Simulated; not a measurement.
# KCaF3 (model cell, started as cubic perovskite with Ca in the octahedra): from the cell to its phonons, part 2 of 2

The cell of KCaF3 (model cell, started as cubic perovskite with Ca in the octahedra) is at rest. What are its phonons? After the zone centre comes a 4×4×4 q mesh on a 8×8×8 k mesh.

DFT LDA, scalar-relativistic, plane waves, PAW.

So far. Step 2 (Modes at Γ): Before it was imposed, the acoustic sum rule was missed by 2.4e-4 eV/Å² and the charge sum rule by 2.2e-6 e. Small misses are needed for a sound result but don't prove that mesh and cutoff are converged. The lowest optical mode is imaginary, 65.6i cm⁻¹, so the energy falls along it.

The structure was built from a prototype and need not be the compound's stable phase.

**3. Response at finite wavevector**

Stability and thermal properties need the whole zone. Linear response on a 4×4×4 q mesh gives force constants as far as a supercell of that size would, and the tensors from the zone-centre run are typed in so that the long-range dipole term is interpolated apart.

input.yaml

```yaml
crystal:
  lattice:
    - [4.3207109843, 0.0, 0.0]
    - [0.0, 4.3207109843, 0.0]
    - [0.0, 0.0, 4.3207109843]
  atoms:
    - { symbol: K, position: [0.0, 0.0, 0.0] }
    - { symbol: Ca, position: [0.5, 0.5, 0.5] }
    - { symbol: F, position: [0.5, 0.5, 0.0] }
    - { symbol: F, position: [0.5, 0.0, 0.5] }
    - { symbol: F, position: [0.0, 0.5, 0.5] }
kpoints:
  mp_grid: { grid: [8, 8, 8] }
hamiltonian:
  xc: lda
scf:
  occupations: { method: fixed }
output:
  eigenvalues: true
phonons:
  method: dfpt
  qmesh: [4, 4, 4]
  temperatures: { t_max: 1000, t_step: 50 }
  qpath:
    path:
      - [[0.0, 0.0, 0.0], [0.0, 0.5, 0.0], [0.5, 0.5, 0.0], [0.0, 0.0, 0.0], [0.5, 0.5, 0.5], [0.0, 0.5, 0.0]]
      - [[0.5, 0.5, 0.5], [0.5, 0.5, 0.0]]
    npoints: 10
  non_analytic_term:
    high_frequency_dielectric_tensor: [[2.1384, 0.0, 0.0], [0.0, 2.1384, 0.0], [0.0, 0.0, 2.1384]]
    born_effective_charges:
      - { species: K, tensor: [[1.1867, 0.0, 0.0], [0.0, 1.1867, 0.0], [0.0, 0.0, 1.1867]] }
      - { species: Ca, tensor: [[2.343, 0.0, 0.0], [0.0, 2.343, 0.0], [0.0, 0.0, 2.343]] }
      - { species: F, tensor: [[-0.9112, 0.0, 0.0], [0.0, -0.9112, 0.0], [0.0, 0.0, -1.7073]] }
      - { species: F, tensor: [[-0.9112, 0.0, 0.0], [0.0, -1.7073, 0.0], [0.0, 0.0, -0.9112]] }
      - { species: F, tensor: [[-1.7073, 0.0, 0.0], [0.0, -0.9112, 0.0], [0.0, 0.0, -0.9112]] }
    source: "zone-centre run at this cell"
```

On the command line:

```console
$ dft run input.yaml --threads 4 --pin off --max-ram 14336MiB --backend cpu --events-out ev --progress --plain --runs-dir out
```

Numbers of over 12 decimals in the logs are rounded to 6 here.

The program printed:

```text
[...]
Crystal: 5 atoms, lattice volume = 80.661 Å³
Basis set: ecut = 420 eV, 1575 PW (Γ), exchange–correlation on 60×60×60 points (8 copies of the dense FFT grid, shifted against one another)
Bands: 25, of which v1, the nominal top of the filled ones, is band 20 counted from 1 (19 counted from 0)
Symmetry: 48 space group operations
k-points: 35 of 512
[...]
SCF iter   1: F=—  HF=-5659.179344 eV  |F-HF|=—  |Δ(HF+E_count)|=         —  Δρ=1.76e-2  dr2=1.82e-1  ethr=1.77e-3  ⟨swp⟩=4.9  Hψ=3515  notcnv=0  defer=71
[...]
SCF iter   9: F=-5659.127319 eV  HF=-5659.127319 eV  |F-HF|=0.00e0  |Δ(HF+E_count)|=  3.64e-12  Δρ=3.32e-8  dr2=6.85e-13  ethr=1.00e-12  ⟨swp⟩=11.6  Hψ=5821  notcnv=0
SCF 1 converged in 9 iterations: F = -5659.127319 eV  dr2 = 6.85e-13
[...]
NSCF: frozen V_eff on 35 k-points
[...]
DFPT response loops at q = (0, 0, 0) (fractional): preconditioner auto → none (the input reference at scf.mixing.eps_inf says where Resta's filter doesn't serve); β = 0.50; Broyden in place of MSR1
[...]
SCF converged after 9 iterations
Free energy (F): -5659.127319 eV
[...]
Internal energy: -5659.127319 eV  (E = F + TS)
E sigma→0 (E₀):  -5659.127319 eV
Fermi energy:    1.544479 eV
[...]
--- Band table (eV; the first three rows and the last of 35) ---
  k-point 0: bands = [... 16 lower, 1.0821, 1.4414, 1.4414, 1.4414, 7.8552, 10.5977, 10.5977, 10.5977, ... 1 higher]
  k-point 1: bands = [... 16 lower, 1.0569, 1.2526, 1.4280, 1.4280, 8.0789, 10.6541, 10.7237, 10.7237, ... 1 higher]
  k-point 2: bands = [... 16 lower, 0.9689, 0.9977, 1.4003, 1.4003, 8.6751, 10.8053, 11.0047, 11.0535, ... 1 higher]
  k-point 34: bands = [... 16 lower, 0.0520, 1.5445, 1.5445, 1.5445, 11.4399, 11.4399, 11.4399, 12.1453, ... 1 higher]
--- Phonons (Γ-DFPT): 4 representative perturbations + reference (Σ response iterations 12) ---
  ASR residual: 1.290e-5 → 0.000e0 eV/Å²; symmetrization residual: 3.597e-6 eV/Å²
  ASR residual per site (eV/Å²): 1.11e-5 1.29e-5 6.21e-6 6.21e-6 6.21e-6
[...]
--- Phonons (arbitrary-q DFPT): 10 irreducible q on the 4×4×4 mesh ---
  q = [0.0000, 0.0000, 0.0000] (star 1, of the zone-centre solve; hermiticity 6.27e-7, symmetrization 5.91e-13): -65.61 -65.61 -65.61 -14.95 -14.95 -14.95 -0.00 -0.00 0.00 173.75 173.75 173.75 471.51 471.51 471.51
  q = [0.0000, 0.0000, 0.2500] (star 6, 9 solved perturbations in 1560 linear systems a pass and spin channel, the states on 200 of 512 k-point pairs; hermiticity 7.35e-7, symmetrization 1.26e-13): -59.33 -59.33 -18.70 -18.70 36.36 64.12 64.12 92.84 139.47 163.41 163.41 274.80 471.33 471.33 532.46
[...]
q = [0.0000, 0.2500, -0.5000] (star 12, 15 solved perturbations on 200 of 512 k-point pairs; hermiticity 4.30e-7, symmetrization 1.06e-14): -88.43 -55.42 -45.47 -33.26 49.84 94.93 114.27 122.27 138.00 176.94 249.26 353.13 444.48 470.97 513.91
[...]
sum rule: each row above includes the acoustic sum rule's correction from the zone centre's row sums; it moved no ω² by more than (0.30 cm⁻¹)²
  mesh force constants: q→R imaginary residual 7.55e-19; ASR residual 1.290e-5 → 0.000e0 eV/Å²; symmetrization residual 1.066e-14 eV/Å²
  interpolated dispersion: 63 rows × 15 modes
  density of states and harmonic sums: on the 16×16×16 q-mesh, interpolated from the force constants of a 4×4×4 supercell (with the dipole–dipole term of supplied tensors)
  largest difference from the sums on the solved wave vectors: F 9.69e-2 eV, S 1.21e-4 and C_V 2.38e-5 eV/K
  zero-point energy: 0.167737 eV/cell   skipped modes (ω ≤ 0): 686, of them read as no rigid motion or as one in doubt: 683 (4.098e0 modes/cell left out, lowest -112.62 cm⁻¹)   left out of the sums: 2.73e-1 of the cell's modes: C_V's classical limit lies that fraction below 3 k_B per atom; for a crystal, a wire or a layer, F and S can be off by more, and a phonons.interpolated_qmesh denser along its periods is the remedy for the sampling
```

The job ended after 12 min (4 threads of Arm Neoverse V1, shared host; peak memory 2.4 GiB).

This step gave:

```
sum-rule residual before enforcement                    : 1.29e-5 eV/Å²
lowest frequency on the path                            : -112.6 cm⁻¹
highest frequency on the path or at a solved wavevector : 555.6 cm⁻¹
lowest mode on the q mesh (acoustic modes at Γ apart)   : -112.6 cm⁻¹
```

Frequencies (cm⁻¹) solved at each irreducible wavevector; negative means imaginary. Frequencies by wavevector, by row:

```tsv
q in reciprocal lattice units	star	mode 1	mode 2	mode 3	mode 4	mode 13	mode 14	mode 15
0 0 0	1	-65.6	-65.6	-65.6	-14.9	471.5	471.5	471.5
0 0 0.25	6	-59.3	-59.3	-18.7	-18.7	471.3	471.3	532.5
0 0 -0.5	3	-50.1	-50.1	-28.2	-28.2	471.1	471.1	487.6
0 0.25 0.25	12	-78.2	-59.8	-49.9	25.1	457.2	471.1	536.1
0 0.25 -0.5	12	-88.4	-55.4	-45.5	-33.3	444.5	471	513.9
0 -0.5 -0.5	3	-111.3	-71.2	-71.2	30	428.1	470.8	507.9
0.25 0.25 0.25	8	-79.5	-72.2	-72.2	-30.7	456.9	456.9	541.1
0.25 0.25 -0.5	12	-92.1	-83	-66.5	-47.4	440.1	456.7	528
0.25 -0.5 -0.5	6	-112	-88	-88	-39.7	427.9	449.2	524.2
-0.5 -0.5 -0.5	1	-112.6	-112.6	-112.6	-49.1	427.8	427.8	523.1
```

Interpolated from a 4×4×4 q mesh, with the LO-TO term (at Γ the limit along the path; where Γ stands inside the path, tables give the limit on arrival). The phonon branches at the labelled points (cm⁻¹):

```tsv
point	branch 1	branch 2	branch 3	branch 4	branch 12	branch 13	branch 14	branch 15
Γ	-66	-66	-15	-15	212	472	472	556
X	-50	-50	-28	-28	366	471	471	488
M	-111	-71	-71	30	340	428	471	508
Γ	-66	-66	-15	-15	212	472	472	556
R	-113	-113	-113	-49	326	428	428	523
X	-50	-50	-28	-28	366	471	471	488
jump to R	-113	-113	-113	-49	326	428	428	523
M	-111	-71	-71	30	340	428	471	508
```

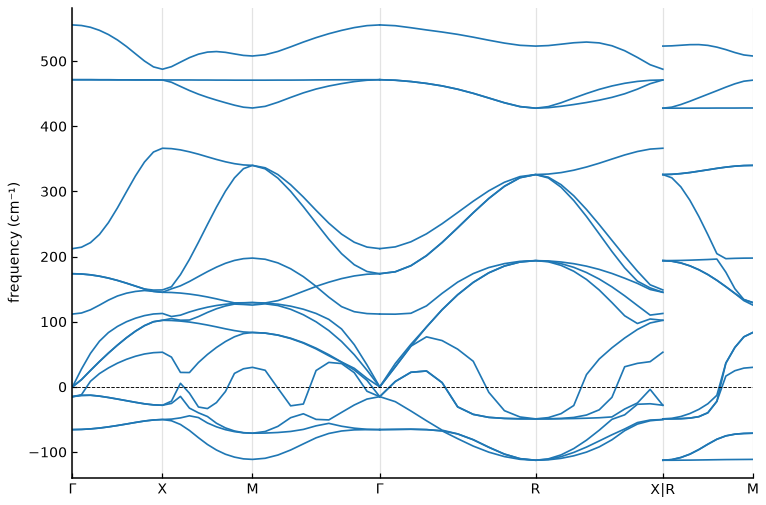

Phonon branches along the path.

The phonon density of states has structure finer than the step of the table below, so its rows give means over 50 cm⁻¹, whole bins alone (the curve runs from -115 to 555 cm⁻¹). Peaks (cm⁻¹: height): -65.0: 0.0728, -45.0: 0.0626, 35.0: 0.0318, 75.0: 0.0322, 175.0: 0.0464, 465.0: 0.0727, 525.0: 0.0403.

Tetrahedra on a 16×16×16 mesh, mean over bins of 10 cm-1. Interpolated from a 4×4×4 q mesh. Phonon density of states against wavenumber; means over each step:

```tsv
wavenumber (cm⁻¹)	phonon density of states (1/cm⁻¹/cell)
-50	0.0520
0	0.0159
50	0.0253
100	0.0256
150	0.0395
200	0.0237
250	0.0113
300	0.0142
350	0.0107
400	2.9e-4
450	0.0371
500	0.0117
```

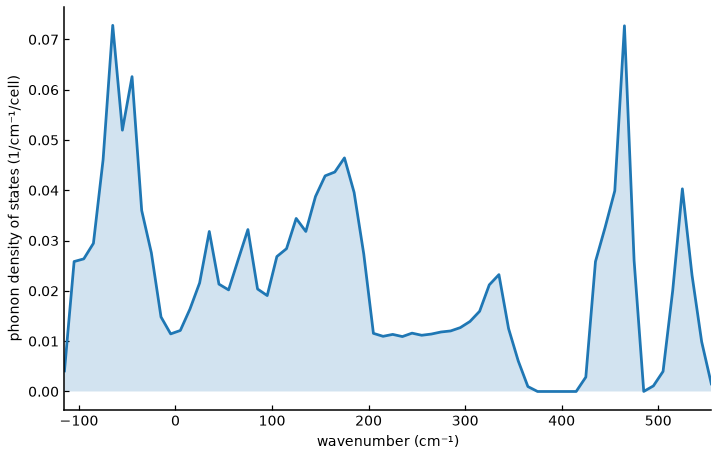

Phonon density of states against wavenumber.

The partial phonon density of states has structure finer than the step of the table below, so its rows give means over 50 cm⁻¹, whole bins alone (the curve runs from -122 to 580 cm⁻¹). Peaks (cm⁻¹: height): Ca 156.3: 0.0117, 240.2: 0.0115, 279.9: 0.0119, 332.9: 0.0201, 465.3: 0.0167, 527.1: 0.00487; F -68.8: 0.0389, 28.3: 0.0205, 169.6: 0.03, 465.3: 0.0489, 527.1: 0.0309; K -46.7: 0.0377, 72.4: 0.0122, 103.3: 0.0123.

Phonopy on the run's constants, 13x13x13 mesh, Gaussian sigma 5.0 cm-1. Interpolated from a 4×4×4 q mesh. Table of partial phonon density of states by wavenumber; means over each step; values in 1/cm⁻¹/cell:

```tsv
wavenumber (cm⁻¹)	Ca	F	K
-50	2.8e-4	0.0256	0.0270
0	6.7e-4	0.00851	0.00502
50	0.00144	0.0156	0.00894
100	0.00251	0.0138	0.00953
150	0.00879	0.0257	0.00476
200	0.00696	0.0145	0.00168
250	0.00746	0.00387	4.0e-4
300	0.0111	0.00281	3.5e-4
350	0.00964	0.00109	2.0e-4
400	1.9e-5	4.1e-4	0
450	0.00739	0.0298	5.3e-6
500	0.00168	0.00948	3.7e-5
550	0.00207	0.00904	5.7e-5
```

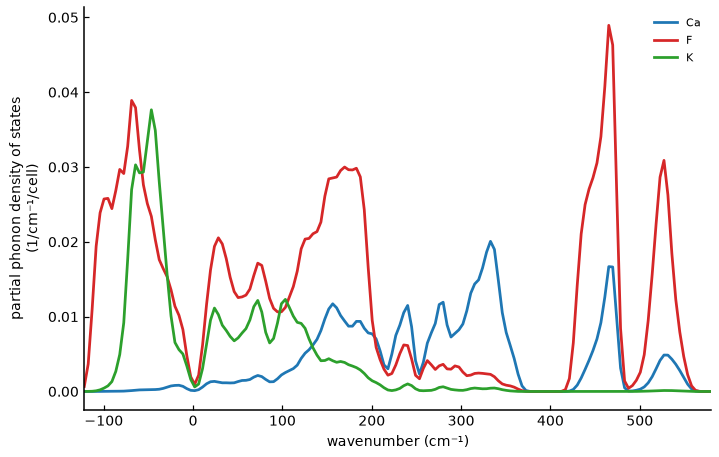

Partial phonon density of states against wavenumber.

Symmetry leaves 10 wavevectors to solve. The lowest mode among them, the acoustic zeros apart, lies at q = (-0.5, -0.5, -0.5) and is imaginary, 112.6i cm⁻¹, so the energy falls along it.

**4. What came out**

| Quantity | Value |
| --- | --- |
| space group (within 0.01 Å) | Pm-3m |
| volume per atom | 16.1 Å³ |
| gap on the k-mesh | 6.31 eV |
| highest optical mode at the zone centre (no LO-TO term) | 472 cm⁻¹ |
| top of the zone-centre spectrum with the field | 556 cm⁻¹ |
| lowest optical zone-centre mode | -65.6 cm⁻¹ |
| mean high-frequency dielectric constant | 2.14 |
| largest Born charge (third of the trace) | 2.34 e |
| lowest mode on the q mesh (acoustic modes at Γ apart) | -113 cm⁻¹ |
| highest frequency on the path or at a solved wavevector | 556 cm⁻¹ |
| imaginary modes on the 4×4×4 q mesh | yes |

In words: Modes are clearly imaginary (beyond 10i cm⁻¹) at 10 of the 10 irreducible wavevectors, most at q = (-0.5, -0.5, -0.5) (112.6i cm⁻¹), so this structure is not a minimum of the energy. Without the field, the optical modes at Γ span -66 to 472 cm⁻¹ (negative means imaginary). The highest mode in this list at Γ, 471.5 cm⁻¹, is mostly motion of F (72 % of the kinetic energy). With the macroscopic field of the longitudinal modes the top of the zone-centre spectrum lies at 556 cm⁻¹, against 472 cm⁻¹ without it. Among the real modes, the strongest infrared line is at 472 cm⁻¹. The starting cell was built on a prototype and not taken from a measurement, so the phase need not exist. These are harmonic frequencies at zero temperature: anharmonic shifts, linewidths and thermal expansion are left out.

[Logs are printed without paths, hosts, clocks, repeated set-up lines and the standing remarks that a program may print on its own settings, such as how far it seeks lower states.]

[Hosts, paths, dates, database ids (printed as entryN), source tags and the programs' standing remarks are cut or masked in the printed files.]
